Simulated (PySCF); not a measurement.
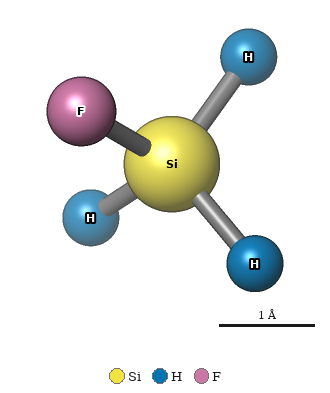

Figure 1. The structure as given in the input (ball-and-stick view, seen at a tilt).

# Run report: SiH$_{3}$F, frequency calculation

SiH$_{3}$F, computed with RKS PBE0-D4/def2-TZVP, density fitting (PySCF 2.14.0).

The geometry comes from this level: PBE0-D4/def2-TZVP.

## The input
```python
import json, numpy as np
from pyscf import gto, scf, dft, mp, cc
EV, BOHR = 27.211386245988, 0.529177210903
mol = gto.M(atom="""
Si -0.654971 0.777800 0.447771
H -0.898537 0.637110 -1.007040
H -1.900533 0.530221 1.211311
H -0.111490 2.120925 0.758045
F 0.428039 -0.315728 0.884123
""", basis="def2-tzvp", charge=0, spin=0, max_memory=8670, verbose=0)
def mean_field(mol, dm=None):
    mf = dft.RKS(mol, xc="pbe0").density_fit()
    mf.conv_tol = 1e-9; mf.grids.level = 4
    mf.kernel(dm0=dm)
    if not mf.converged: mf = mf.newton().run(mf.mo_coeff, mf.mo_occ)
    assert mf.converged
    return mf
def d4(mol):
    from pyscf.dispersion.dftd4 import DFTD4Dispersion
    real = gto.M(atom=[(mol.atom_pure_symbol(i), mol.atom_coord(i)) for i in range(5)], unit='B', charge=mol.charge, spin=None, basis='def2-svp', verbose=0)
    r = DFTD4Dispersion(real, xc="pbe0", atm=True).get_dispersion(grad=True); return r["energy"], r["gradient"]
def energy_and_gradient(mol, dm=None):
    mf = mean_field(mol, dm); e, g = d4(mol)
    return mf, (mf.e_tot + e) * EV, (mf.nuc_grad_method().kernel()[:5] + g) * EV / BOHR
out = {}
from pyscf.hessian import thermo
mf = mean_field(mol); n = mol.natm; h = mf.Hessian().kernel(); x0 = mol.atom_coords()
for i in range(n):
    for a in range(3):
        g = []
        for s in (1, -1):
            x = x0.copy(); x[i, a] += s * 0.005; g.append(d4(mol.set_geom_(x, unit='B', inplace=False))[1])
        h[i, :, a, :] += (g[0] - g[1]) / 0.01
for i in range(n): h[i, i] -= h[i].sum(0)  # translational sum rule: the analytic Hessian lacks the grid's response
w = thermo.harmonic_analysis(mol, h, imaginary_freq=False)['freq_wavenumber']; r = w[w > 0] * 1.239842e-4; T = [298.15, 498.15, 698.15, 898.15]
print("Vibrations: " + " ".join(f"{a:.2f}" for a in w) + f" cm⁻¹, zero-point energy {r.sum() / 2:.6f} eV")
A = [r.sum() / 2 + 8.617333e-5 * t * np.log(1 - np.exp(-r / 8.617333e-5 / t)).sum() for t in T]
out.update(energy=(mf.e_tot + d4(mol)[0]) * EV, converged=True, hessian=(h.transpose(0, 2, 1, 3).reshape(3 * n, -1) * EV / BOHR**2).round(5).tolist(), temperatures=T, free_energy=A)
out['s2'] = mf.spin_square()[0]; out['nelec'] = mol.nelec
print(f"Total energy {out['energy']:.6f} eV, <S^2> {out['s2']:.4f}")
json.dump(out, open("out.json", "w"), default=float)
```

Run on 4 threads of Arm Neoverse N1, 23 GiB of memory available, shared host.

Launch command:
```bash
OMP_NUM_THREADS=4 python run.py
```

## The program's output
```
Vibrations: 722.52 722.55 880.43 955.61 955.66 986.68 2247.32 2255.26 2255.37 cm⁻¹, zero-point energy 0.742753 eV
Total energy -10640.189448 eV, <S^2> 0.0000
```

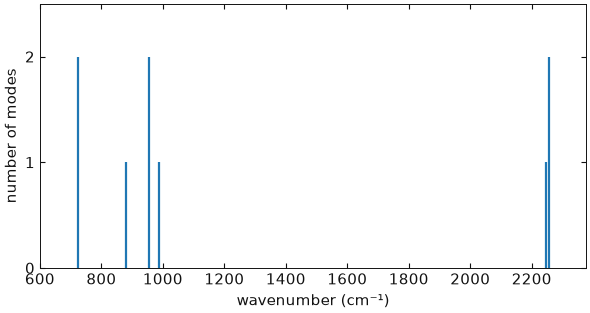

Figure 2. Harmonic vibrational wavenumbers from the force constants; neighbouring modes closer than 7 cm⁻¹ are counted in one stick. 9 modes from 723 to 2255 cm⁻¹, none imaginary.

## Summary

- outcome: converged
- total energy: −10640.1894 eV
- wall time: 37 s (CPU time 2 min)
- peak memory: 1.2 GiB
